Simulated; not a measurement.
# Band structure of honeycomb InAs monolayer

Honeycomb InAs monolayer, with a = 4.337 Å in the plane. These bands were taken from a PBE calculation by the program (a plane-wave cutoff of 420 eV and 12 × 12 × 1 k-points). Zero is the top of the valence band.

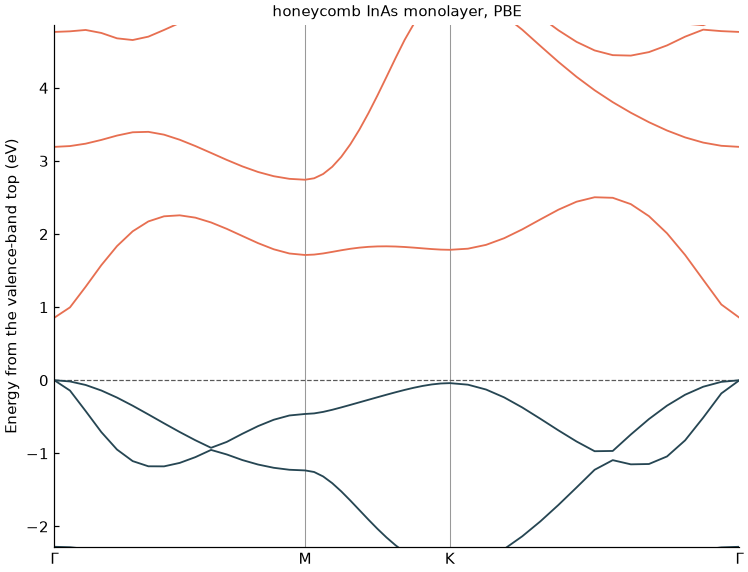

Both band edges lie at Γ on this path. The gap is 0.86 eV and direct on this path, to within 0.01 eV. Spin–orbit coupling is left out.

Measured cost: 13 s on 2 threads of Arm Neoverse V1, shared host (SCF, bands and DOS, PBE-D3(BJ), InAs, 2 atoms, k-mesh 12×12×1, cutoff 420 eV).
